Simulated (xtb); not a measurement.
C4H11NSi: energy and gradient calculation

- system: C4H11NSi, multiplicity 3, SMILES CN[C@@H]1C[Si@@H]1C
- method: GFN1-xTB (xtb 6.7.1)

The geometry is that of the parent species in another charge or spin state. The geometry comes from this level: GFN2-xTB.

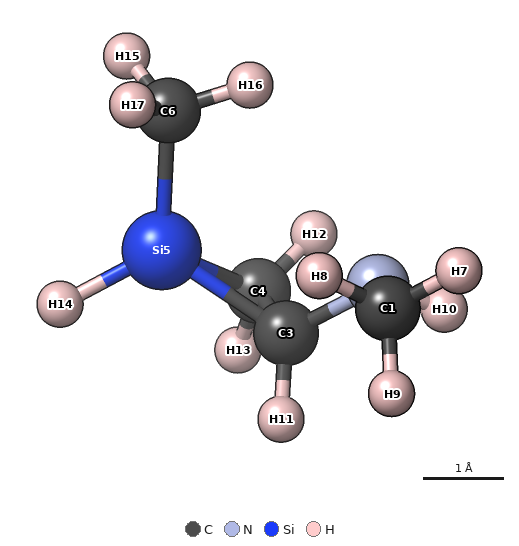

The structure (ball-and-stick view, seen at a tilt; atoms are numbered from 1 in the order of the input).

The input (input.xyz)
```
17
start
C     -0.496640     0.221700    -2.161040
N      0.384650    -0.455690    -1.235980
C      0.940240     0.422810    -0.244810
C      1.610750    -0.292860     0.936980
Si     0.001460     0.572660     1.392380
C     -1.547590    -0.479500     1.631530
H     -0.878470    -0.496080    -2.885930
H     -1.333940     0.632510    -1.595090
H     -0.013900     1.049280    -2.704330
H      1.129570    -0.927060    -1.745730
H      1.499020     1.276500    -0.644060
H      1.634800    -1.370260     0.848690
H      2.567550     0.105990     1.242870
H      0.097790     1.826540     2.128860
H     -1.578470    -0.916030     2.626160
H     -1.568550    -1.285300     0.903680
H     -2.448270     0.114810     1.505810
```

Hardware: 1 thread of Intel Xeon @ 2.90GHz (Ice Lake), 16 GiB of memory available, shared host.

Command:
```bash
xtb input.xyz --gfn 1 --json -u 2 --grad > out.txt
```

What the program printed
```
* xtb version 6.7.1
   ID    Z sym.   atoms
    1    6 C      1, 3, 4, 6
    2    7 N      2
    3   14 Si     5
    4    1 H      7-17

           -------------------------------------------------
          |                Calculation Setup                |
           -------------------------------------------------

          program call               : xtb input.xyz --gfn 1 --json -u 2 --grad
          coordinate file            : input.xyz
          omp threads                :                     1

           -------------------------------------------------
          |                 G F N 1 - x T B                 |
           -------------------------------------------------

      * Hamiltonian:
        H0-scaling (s, p, d)           1.850000    2.250000    2.000000
        zeta-weighting                 0.000000
      * Dispersion:
        s8                             2.400000
        a1                             0.630000
        a2                             5.000000
        s9                             0.000000
      * Repulsion:
        kExp                           1.500000
        rExp                           1.000000
      * Coulomb:
        alpha                          2.000000
        third order                    atomic
        anisotropic                    false
      * Halogen bond correction:
        rad-scale                      1.300000
        damping                        0.440000

          ...................................................
          :                      SETUP                      :
          :.................................................:
          :  # basis functions                  52          :
          :  # atomic orbitals                  51          :
          :  # shells                           35          :
          :  # electrons                        36          :
          :  # halogen bonds                     0          :
          :  max. iterations                   250          :
          :  Hamiltonian                  GFN1-xTB          :
          :  restarted?                      false          :
          :  GBSA solvation                  false          :
          :  PC potential                    false          :
          :  electronic temp.          300.0000000     K    :
          :  accuracy                    1.0000000          :
          :  -> integral cutoff          0.2500000E+02      :
          :  -> integral neglect         0.1000000E-07      :
          :  -> SCF convergence          0.1000000E-05 Eh   :
          :  -> wf. convergence          0.2000000E-04 e    :
          :  Broyden damping             0.4000000          :
          :  net charge                          0          :
          :  unpaired electrons                  2          :
          ...................................................

 iter      E             dE          RMSdq      gap      omega  full diag
   1    -19.3507964 -0.193508E+02  0.773E+00    0.13       0.0  T
   2    -19.4167114 -0.659150E-01  0.471E+00    0.38       1.0  T
   3    -19.3687526  0.479588E-01  0.212E+00    0.30       1.0  T
   4    -19.4327642 -0.640116E-01  0.346E-01    0.30       1.0  T
   5    -19.4340456 -0.128146E-02  0.670E-02    0.33       1.0  T
   6    -19.4340989 -0.532131E-04  0.242E-02    0.33       1.0  T
   7    -19.4340999 -0.102943E-05  0.106E-02    0.32       2.3  T
   8    -19.4340999 -0.407691E-07  0.329E-03    0.32       7.4  T
   9    -19.4341000 -0.590035E-07  0.484E-04    0.32      50.1  T
  10    -19.4341000 -0.484463E-08  0.103E-04    0.32     235.3  T
  11    -19.4341000 -0.810907E-10  0.426E-05    0.32     568.7  T

   *** convergence criteria satisfied after 11 iterations ***

         #    Occupation            Energy/Eh            Energy/eV
      -------------------------------------------------------------
         1        2.0000           -0.7721938             -21.0125
       ...           ...                  ...                  ...
        13        2.0000           -0.4989274             -13.5765
        14        2.0000           -0.4932208             -13.4212
        15        2.0000           -0.4429905             -12.0544
        16        2.0000           -0.4330436             -11.7837
        17        2.0000           -0.4212621             -11.4631
        18        1.0000           -0.3747293             -10.1969
        19        0.9981           -0.1891644              -5.1474 (HOMO)
        20        0.0019           -0.1772364              -4.8228 (LUMO)
        21                         -0.1430324              -3.8921
        22                         -0.1358718              -3.6973
        23                         -0.1100704              -2.9952
        24                         -0.1014055              -2.7594
       ...                                ...                  ...
        51                          1.4228443              38.7176
      -------------------------------------------------------------
                  HL-Gap            0.0119280 Eh            0.3246 eV
             Fermi-level           -0.2905980 Eh           -7.9076 eV

 transition dipole moment (au) for excitation:          18          19
     X       Y       Z
  -0.7160   0.3718   0.6913  total (au/Debye):    1.062   2.700
 dE (eV)             :    5.049
 oscillator strength :  0.19748E+00

 SCC (total)                   0 d,  0 h,  0 min,  0.024 sec
 SCC setup                      ...        0 min,  0.000 sec (  0.461%)
 Dispersion                     ...        0 min,  0.000 sec (  0.271%)
 classical contributions        ...        0 min,  0.000 sec (  0.108%)
 integral evaluation            ...        0 min,  0.005 sec ( 19.217%)
 iterations                     ...        0 min,  0.005 sec ( 21.499%)
 molecular gradient             ...        0 min,  0.009 sec ( 38.241%)
 printout                       ...        0 min,  0.005 sec ( 20.137%)

         :::::::::::::::::::::::::::::::::::::::::::::::::::::
         ::                     SUMMARY                     ::
         :::::::::::::::::::::::::::::::::::::::::::::::::::::
         :: total energy             -19.191761188047 Eh    ::
         :: gradient norm              0.119280018509 Eh/a0 ::
         :: HOMO-LUMO gap              0.324577190974 eV    ::
         ::.................................................::
         :: SCC energy               -19.434099991241 Eh    ::
         :: -> electrostatic           0.013624308219 Eh    ::
         :: repulsion energy           0.248907309767 Eh    ::
         :: dispersion energy         -0.006568506572 Eh    ::
         :: halogen bond corr.         0.000000000000 Eh    ::
         :: add. restraining           0.000000000000 Eh    ::
         :: total charge               0.000000000000 e     ::
         :::::::::::::::::::::::::::::::::::::::::::::::::::::

           -------------------------------------------------
          |                Property Printout                |
           -------------------------------------------------

    * Orbital Energies and Occupations

         #    Occupation            Energy/Eh            Energy/eV
      -------------------------------------------------------------
         1        2.0000           -0.7721938             -21.0125
       ...           ...                  ...                  ...
         7        2.0000           -0.5669173             -15.4266
         8        2.0000           -0.5512009             -14.9989
         9        2.0000           -0.5391693             -14.6715
        10        2.0000           -0.5139617             -13.9856
        11        2.0000           -0.5032360             -13.6937
        12        2.0000           -0.5000972             -13.6083
        13        2.0000           -0.4989274             -13.5765
        14        2.0000           -0.4932208             -13.4212
        15        2.0000           -0.4429905             -12.0544
        16        2.0000           -0.4330436             -11.7837
        17        2.0000           -0.4212621             -11.4631
        18        1.0000           -0.3747293             -10.1969
        19        0.9981           -0.1891644              -5.1474 (HOMO)
        20        0.0019           -0.1772364              -4.8228 (LUMO)
        21                         -0.1430324              -3.8921
        22                         -0.1358718              -3.6973
        23                         -0.1100704              -2.9952
        24                         -0.1014055              -2.7594
        25                         -0.0956111              -2.6017
        26                         -0.0814333              -2.2159
        27                         -0.0743165              -2.0223
        28                         -0.0701624              -1.9092
        29                         -0.0562673              -1.5311
        30                         -0.0496228              -1.3503
       ...                                ...                  ...
        51                          1.4228443              38.7176
      -------------------------------------------------------------
                  HL-Gap            0.0119280 Eh            0.3246 eV
             Fermi-level           -0.2905980 Eh           -7.9076 eV

  Mulliken/CM5 charges         n(s)   n(p)   n(d)
     1C     0.05892 -0.03068   0.982  2.959  0.000
     2N    -0.34222 -0.70017   1.466  3.877  0.000
     3C     0.07746  0.10997   1.026  2.897  0.000
     4C    -0.11276 -0.17572   1.033  3.080  0.000
     5Si    0.00847 -0.21452   1.234  2.047  0.711
     6C    -0.15447 -0.26507   0.996  3.158  0.000
     7H     0.02478  0.08595   0.975  0.000  0.000
     8H     0.02133  0.08462   0.979  0.000  0.000
     9H     0.01630  0.07496   0.984  0.000  0.000
    10H     0.20996  0.40019   0.790  0.000  0.000
    11H     0.03515  0.10186   0.965  0.000  0.000
    12H     0.04748  0.10818   0.953  0.000  0.000
    13H     0.04331  0.10053   0.957  0.000  0.000
    14H    -0.04658  0.04041   1.047  0.000  0.000
    15H     0.03759  0.09243   0.962  0.000  0.000
    16H     0.04723  0.10405   0.953  0.000  0.000
    17H     0.02804  0.08301   0.972  0.000  0.000

Wiberg/Mayer (AO) data.
largest (>0.10) Wiberg bond orders for each atom

 ---------------------------------------------------------------------------
     #   Z sym  total        # sym  WBO       # sym  WBO       # sym  WBO
 ---------------------------------------------------------------------------
     1   6 C    3.970 --     7 H    0.988     2 N    0.986     8 H    0.980
                             9 H    0.976
     2   7 N    3.179 --     3 C    1.070     1 C    0.986    10 H    0.922
     3   6 C    3.794 --     4 C    1.080     2 N    1.070    11 H    0.935
                             5 Si   0.624
     4   6 C    3.894 --     3 C    1.080    12 H    0.953    13 H    0.952
                             5 Si   0.741
     5  14 Si   3.814 --     6 C    1.056    14 H    0.920     4 C    0.741
                             3 C    0.624
     6   6 C    3.971 --     5 Si   1.056    15 H    0.945    17 H    0.944
                            16 H    0.940
     7   1 H    1.013 --     1 C    0.988
     8   1 H    1.048 --     1 C    0.980
     9   1 H    1.010 --     1 C    0.976
    10   1 H    0.970 --     2 N    0.922
    11   1 H    1.010 --     3 C    0.935
    12   1 H    1.002 --     4 C    0.953
    13   1 H    1.007 --     4 C    0.952
    14   1 H    0.998 --     5 Si   0.920
    15   1 H    1.020 --     6 C    0.945
    16   1 H    1.009 --     6 C    0.940
    17   1 H    1.053 --     6 C    0.944
 ---------------------------------------------------------------------------

Topologies differ in total number of bonds
Writing topology from bond orders to xtbtopo.mol

 dipole moment from electron density (au)
     X       Y       Z
   1.1610  -0.6573  -1.4354  total (Debye):    4.981

           -------------------------------------------------
          | TOTAL ENERGY              -19.191761188047 Eh   |
          | GRADIENT NORM               0.119280018509 Eh/α |
          | HOMO-LUMO GAP               0.324577190974 eV   |
           -------------------------------------------------

------------------------------------------------------------------------
------------------------------------------------------------------------
 total:
 *  cpu-time:     0 d,  0 h,  0 min,  0.035 sec
 * ratio c/w:     0.999 speedup
 SCF:
 *  cpu-time:     0 d,  0 h,  0 min,  0.024 sec
 * ratio c/w:     1.000 speedup
```

Standard error
```
normal termination of xtb
```

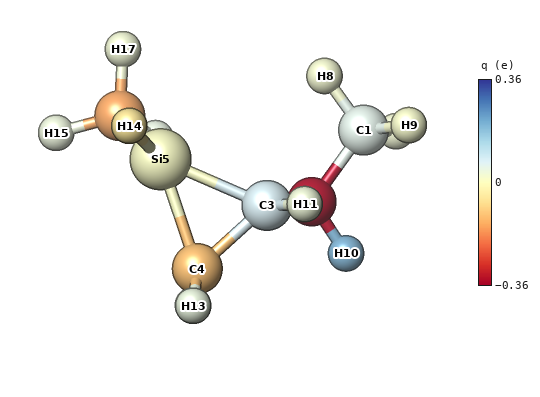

Mulliken charges, as the colour of each atom (ball-and-stick view, seen at a tilt; atoms are numbered from 1 in the order of the input). By element: C −0.15 to +0.08, N −0.34, Si +0.01 and H −0.05 to +0.21 e.

Summary

| quantity | value |
| --- | --- |
| outcome | converged |
| electrons treated | 36 |
| total energy | −19.191761 hartree |
| dispersion energy | −0.006569 hartree |
| basis functions | 52 |
| largest force | 4.803 eV/Å |
| dipole moment | 4.98 D |
| peak memory | 0.069 GiB |
